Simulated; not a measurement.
**Single-point calculation of SrB$_{2}$**

- system: SrB$_{2}$ (I4/mmm, 3 atoms in the cell)
- method: DFT, PBE, plane waves, PAW, no spin polarisation

The structure was built on a prototype by a generator; it need not be a known phase. Some settings of this run were made unusual or wrong on purpose. Figures and captions count atoms from 1; the log counts them from 0 in places.

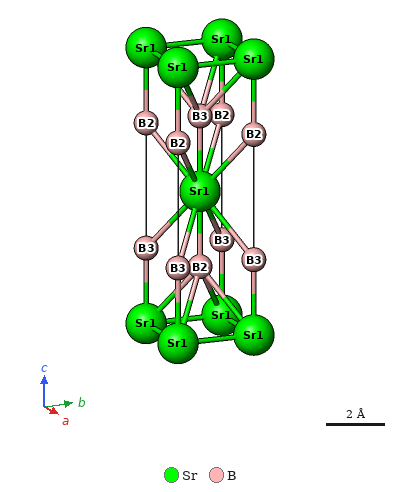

Figure 1. The input geometry (ball-and-stick view of the cell 2 times as large as that of the calculation, set on its symmetry axes, seen slightly off an axis; atoms are numbered from 1 in the order of the input).

### Input file
```yaml
crystal:
  lattice:
    - [-1.4412741006, 1.4412741006, 5.0139699792]
    - [1.4412741006, -1.4412741006, 5.0139699792]
    - [1.4412741006, 1.4412741006, -5.0139699792]
  atoms:
    - { symbol: Sr, position: [0.0, 0.0, 0.0] }
    - { symbol: B, position: [0.7268665017, 0.7268665017, 0.0] }
    - { symbol: B, position: [0.2731334983, 0.2731334983, 0.0] }
basis:
  ecutwfc: 420
kpoints:
  mp_grid: { grid: [1, 1, 1] }
hamiltonian:
  xc: pbe
scf:
  occupations: { method: gaussian, width: 0.1 }
  max_iter: 50
output:
  forces: true
  eigenvalues: true
  stress: true
```

Hardware: 1 thread of Arm Neoverse N1, 24 GiB of memory available, shared host.

Command:
```bash
dft run input.yaml --threads 1 --pin off --max-ram 2560MiB --backend cpu --events-out ev --progress --plain --runs-dir out
```

### What the program printed
```
basis.fft_grid_basis auto: the FFT boxes are laid along the combinations [[1, 0, 1], [0, 1, 1], [0, 0, 1]] of the cell's own vectors, 2.883, 2.883 and 5.412 Å long. The dense box has 20×20×40 points. Along the cell's own vectors, as sized, it would have 40×40×40, 4.00 times as many. Of the 16 symmetry operations that the crystal satisfies within crystal.symmetry.tolerance (time reversal apart; of a slab, those that keep its plane) the dense box along the cell's own vectors carries 16, and the one as laid loses 12 of those. basis.fft_grid_basis: typed keeps the cell's own vectors: state it where this run's energies or levels are differenced outside the engine with another run's, or held beside a run that keeps those vectors.
Engine: dft, aarch64-unknown-linux-gnu
Pseudopotentials: kind: paw
Pseudopotential: Sr, paw, valence charge 10, recommended cutoff 420 eV (normal), Sr.paw
Pseudopotential: B, paw, valence charge 3, recommended cutoff 420 eV (normal), B.paw
Functional definition: PBE
  parameter kappa = 0.804
  parameter beta = 0.06672455060314922
  exchange = pbe_x(kappa = kappa, mu = beta*pi^2/3)
  correlation = pbe_c(beta = beta)
Crystal: 3 atoms, lattice volume = 41.661 Å³
Basis set: ecut = 420 eV, 813 PW (Γ), FFT grids on a1+a3, a2+a3, a3, exchange–correlation on 40×40×80 points (8 copies of the dense FFT grid, shifted against one another)
Bands: 12, of which v1, the nominal top of the filled ones, is band 8 counted from 1 (7 counted from 0)
Symmetry: 16 space group operations
Space group: I4/mmm (ITA 139), of the structure as read, at distance tolerance 3.5e-5 Å
k-points: 1
Non-local potential: Sr, projectors of the file, l = 0: 3, l = 1: 2, l = 2: 2
Non-local potential: B, projectors of the file, l = 0: 2, l = 1: 2, l = 2: 1
PAW form: soft (Blöchl's): semilocal exchange-correlation on the pseudo side does not see the compensation charge
PAW one-centre angular grid: Sr, 110 points (default); XC on 64 Gauss nodes
PAW one-centre angular grid: B, 110 points (default); XC on 64 Gauss nodes
Initial density: superposition of atomic densities (neutral atoms: chi_scale 0, normalization atom), corrected by the library's trained network
Initial wavefunctions: pseudopotential atomic-orbital guess
Functional: x = pbe(κ = 0.804, μ = 0.2195149727645171), c = pbe(β = 0.06672455060314922)
SCF iter   1: F=—  HF=-3846.943842 eV  |F-HF|=—  |Δ(HF+E_count)|=         —  Δρ=5.89e-2  dr2=5.05e0  ethr=1.77e-3  ⟨swp⟩=8.0  Hψ=95  notcnv=0
preconditioner: auto → Kerker (q_TF=auto, 2.326 Å⁻¹)  [metal: Δε(μ)=0.000 eV  Ē_g=12.456 eV  σ=0.100 eV  W_gap=0.00  n_scr=10 (ndim 8)  ℏωp=21.5 eV  f_vac=0.000  D(μ)=22.57/eV (n_scr^D=698)]
SCF iter   2: F=—  HF=-3846.129734 eV  |F-HF|=—  |Δ(HF+E_count)|=   8.14e-1  Δρ=3.88e-2  dr2=2.71e0  ethr=1.77e-3  ⟨swp⟩=3.0  Hψ=29  notcnv=0
SCF iter   3: F=—  HF=-3847.814850 eV  |F-HF|=—  |Δ(HF+E_count)|=    1.69e0  Δρ=1.02e-1  dr2=1.54e1  ethr=1.77e-3  ⟨swp⟩=3.0  Hψ=30  notcnv=0  recentre
SCF iter   4: F=—  HF=-3845.791651 eV  |F-HF|=—  |Δ(HF+E_count)|=    2.02e0  Δρ=7.26e-2  dr2=7.72e0  ethr=1.77e-3  ⟨swp⟩=2.0  Hψ=27  notcnv=0
SCF iter   5: F=—  HF=-3846.342181 eV  |F-HF|=—  |Δ(HF+E_count)|=   5.51e-1  Δρ=4.12e-2  dr2=3.28e0  ethr=1.77e-3  ⟨swp⟩=2.0  Hψ=20  notcnv=0
SCF iter   6: F=—  HF=-3846.447573 eV  |F-HF|=—  |Δ(HF+E_count)|=   1.05e-1  Δρ=4.44e-2  dr2=3.58e0  ethr=1.77e-3  ⟨swp⟩=1.0  Hψ=20  notcnv=0
SCF iter   7: F=—  HF=-3846.146723 eV  |F-HF|=—  |Δ(HF+E_count)|=   3.01e-1  Δρ=4.09e-2  dr2=2.80e0  ethr=1.77e-3  ⟨swp⟩=2.0  Hψ=13  notcnv=0
SCF iter   8: F=—  HF=-3845.800275 eV  |F-HF|=—  |Δ(HF+E_count)|=   3.46e-1  Δρ=3.37e-2  dr2=1.84e0  ethr=1.77e-3  ⟨swp⟩=2.0  Hψ=22  notcnv=0
SCF iter   9: F=—  HF=-3845.646722 eV  |F-HF|=—  |Δ(HF+E_count)|=   1.54e-1  Δρ=1.14e-2  dr2=2.03e-1  ethr=1.77e-3  ⟨swp⟩=1.0  Hψ=12  notcnv=0
SCF iter  10: F=—  HF=-3845.643484 eV  |F-HF|=—  |Δ(HF+E_count)|=   3.24e-3  Δρ=2.93e-3  dr2=1.33e-2  ethr=1.27e-3  ⟨swp⟩=1.0  Hψ=20  notcnv=0
SCF iter  11: F=—  HF=-3845.643879 eV  |F-HF|=—  |Δ(HF+E_count)|=   3.95e-4  Δρ=4.59e-3  dr2=3.45e-2  ethr=8.32e-5  ⟨swp⟩=1.0  Hψ=12  notcnv=0
SCF iter  12: F=—  HF=-3845.646464 eV  |F-HF|=—  |Δ(HF+E_count)|=   2.58e-3  Δρ=1.13e-2  dr2=2.09e-1  ethr=8.32e-5  ⟨swp⟩=1.0  Hψ=12  notcnv=0  recentre
SCF iter  13: F=—  HF=-3845.645140 eV  |F-HF|=—  |Δ(HF+E_count)|=   1.32e-3  Δρ=8.53e-3  dr2=1.19e-1  ethr=8.32e-5  ⟨swp⟩=1.0  Hψ=12  notcnv=0
SCF iter  14: F=—  HF=-3845.644843 eV  |F-HF|=—  |Δ(HF+E_count)|=   2.97e-4  Δρ=7.44e-3  dr2=9.02e-2  ethr=8.32e-5  ⟨swp⟩=1.0  Hψ=12  notcnv=0
SCF iter  15: F=—  HF=-3845.643580 eV  |F-HF|=—  |Δ(HF+E_count)|=   1.26e-3  Δρ=3.16e-3  dr2=1.65e-2  ethr=8.32e-5  ⟨swp⟩=1.0  Hψ=12  notcnv=0
SCF iter  16: F=—  HF=-3845.643398 eV  |F-HF|=—  |Δ(HF+E_count)|=   1.82e-4  Δρ=1.70e-3  dr2=4.78e-3  ethr=8.32e-5  ⟨swp⟩=1.0  Hψ=12  notcnv=0
SCF iter  17: F=—  HF=-3845.643331 eV  |F-HF|=—  |Δ(HF+E_count)|=   6.64e-5  Δρ=6.46e-4  dr2=7.02e-4  ethr=2.99e-5  ⟨swp⟩=1.0  Hψ=12  notcnv=0
SCF iter  18: F=—  HF=-3845.643319 eV  |F-HF|=—  |Δ(HF+E_count)|=   1.20e-5  Δρ=1.45e-4  dr2=3.63e-5  ethr=4.39e-6  ⟨swp⟩=1.0  Hψ=12  notcnv=0
SCF iter  19: F=—  HF=-3845.643298 eV  |F-HF|=—  |Δ(HF+E_count)|=   2.09e-5  Δρ=1.35e-5  dr2=2.33e-7  ethr=2.27e-7  ⟨swp⟩=1.0  Hψ=12  notcnv=0
SCF iter  20: F=—  HF=-3845.643298 eV  |F-HF|=—  |Δ(HF+E_count)|=   2.08e-8  Δρ=1.53e-5  dr2=3.25e-7  ethr=6.25e-10  ⟨swp⟩=4.0  Hψ=43  notcnv=0
SCF iter  21: F=-3845.643298 eV  HF=-3845.643298 eV  |F-HF|=2.44e-9  |Δ(HF+E_count)|=   4.56e-9  Δρ=1.79e-6  dr2=2.94e-9  ethr=6.25e-10  ⟨swp⟩=3.0  Hψ=40  notcnv=0
SCF 1 converged in 21 iterations: F = -3845.643298 eV  dr2 = 2.94e-9
  greatest PAW one-centre occupation: 0.983 electrons in one spin orbital (limit 2), on the Sr atom at site 0 (counted from 0), in its partial waves of l = 0
```

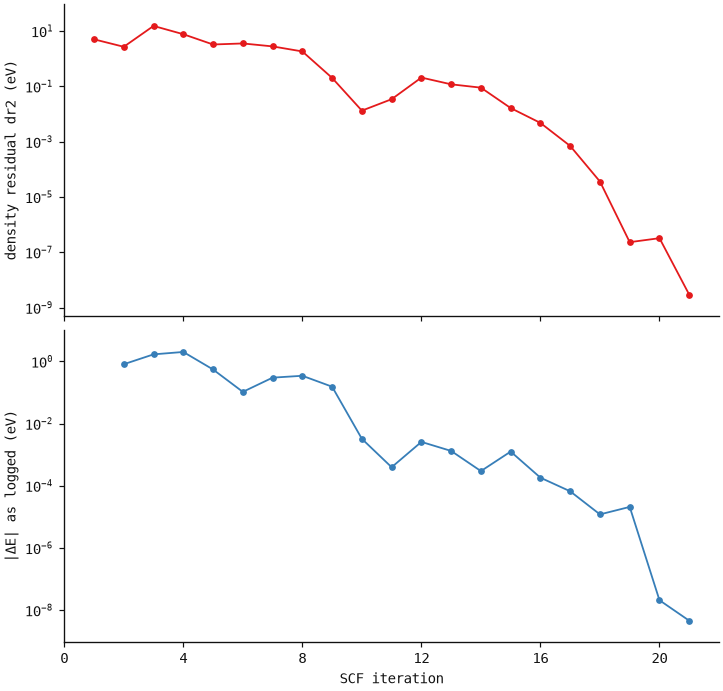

Figure 2. Convergence of the self-consistent field: density residual dr2 and size of the energy change against the SCF iteration. The residual falls unevenly and jumps up by a factor of two or more 3 times on the way down.

```
SCF converged after 21 iterations
Free energy (F): -3845.643298 eV
Harris-Foulkes:  -3845.643298 eV  (|F-HF|=2.44e-9)
Internal energy: -3845.490439 eV  (E = F + TS)
E sigma→0 (E₀):  -3845.566869 eV
Entropy (-TS):   -0.152859 eV (-50.953 meV/atom)
Fermi energy:    10.014071 eV
--- Per-component energies (eV) ---
  E_band       = -23.217722
  E_kinetic    = 356.881512
  E_local      = -599.376782  (includes V_loc(G=0)·N_el)
  E_nonlocal   = 227.673305
  E_hartree    = 138.350263
  E_xc         = -237.552115
  E_vxc        = -238.222051  (∫ρ·V_xc dr)
  E_paw        = -2852.510208  (= ΣΔE_a)
  E_vpaw       = -46.874665  (= ΣTr[D̂ρ^β])
  E_aug_tail   = -0.000007  (compensation charges beyond the density's cutoff)
  E_ewald      = -878.956407
  E_smearing   = -0.152859  (= −TS)
  E_closure    = 0.000000  (closes the sum)
  Σ components = -3845.643298   (vs F -3845.643298, Δ=0.00e0)
--- Forces (eV/Å), atoms counted from 1 ---
  atom   1  Sr     0.00000000     0.00000000    -0.00000000
  atom   2  B     -0.00000000     0.00000000     0.33392146
  atom   3  B     -0.00000000     0.00000000    -0.33392146
  max |Σ_I F_I| component: 1.11e-16 eV/Å
--- Stress (GPa, compression-positive) ---
       47.396161       0.000000       0.000000
        0.000000      47.396161       0.000000
        0.000000       0.000000      45.834987
  P = ⅓ Tr σ = 46.8758 GPa (468.758 kbar)
--- Band table (eV) ---
  k-point 0: bands = ["-23.4622", "-5.9117", "-4.1784", "-4.1784", "-1.4148", "7.5715", "9.9696", "9.9902", "9.9902", "12.5969", "15.1922", "16.6828"]
```

### What the run reported

- outcome: converged
- space group (tolerance 0.01 Å): I4/mmm (139)
- electrons treated: 16
- free energy: −3845.6433 eV
- Fermi energy: 10.014 eV
- gap on the k-point mesh: none (metallic)
- pressure: 46.88 GPa
- largest force (length of the vector): 0.334 eV/Å
- wall time: 0.85 s
- peak memory: 0.24 GiB

A setting was made wrong on purpose: one k-point for a small cell (`kpoints.mp_grid.grid`). One point cannot sample the zone of a small cell. The program still converged, but the numbers can't be taken as results for the intended system.
